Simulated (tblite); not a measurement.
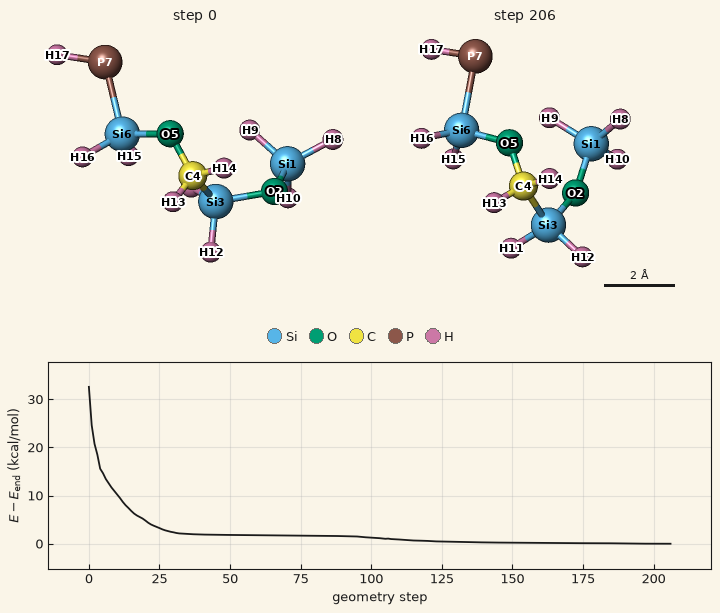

First and last geometry of a relaxation of CH$_{10}$O$_{2}$PSi$_{3}$ (multiplicity 2), with the history of the run. Style: ball-and-stick. Shown from a free direction.

Method: tblite, GFN2-xTB geometry optimisation, gas phase. 

### What do the curves and the structures tell?

It converged. The largest move after the best rigid fit is that of H11, 1.89 Å. Largest moves by element: H 1.89 Å, P 1.19 Å, O 1.14 Å, Si 0.95 Å, C 0.30 Å. Near-neighbour distances that change, for instance: Si3–Si6 3.345 → 3.700 Å, Si1–Si3 2.817 → 3.166 Å, O2–Si3 1.717 → 1.611 Å, Si1–O2 1.718 → 1.632 Å. Bond angles that change, for instance: Si1–O2–Si3 110.2° → 155.0°, Si6–P7–H17 112.3° → 93.3°, C4–O5–Si6 115.7° → 127.9°. Among other motions, groups turn about O2–Si3 by about 110°, Si1–O2 by about 95°, Si3–C4 by about 65°. Over 206 geometry steps the energy falls by 32.6 kcal/mol.

Timing: the GFN2-xTB geometry optimisation behind this (17 atoms in its input) took 2 s on one thread of Arm Neoverse V1, with a peak memory of 0.17 GiB. The host was shared with other jobs, which can slow a run.
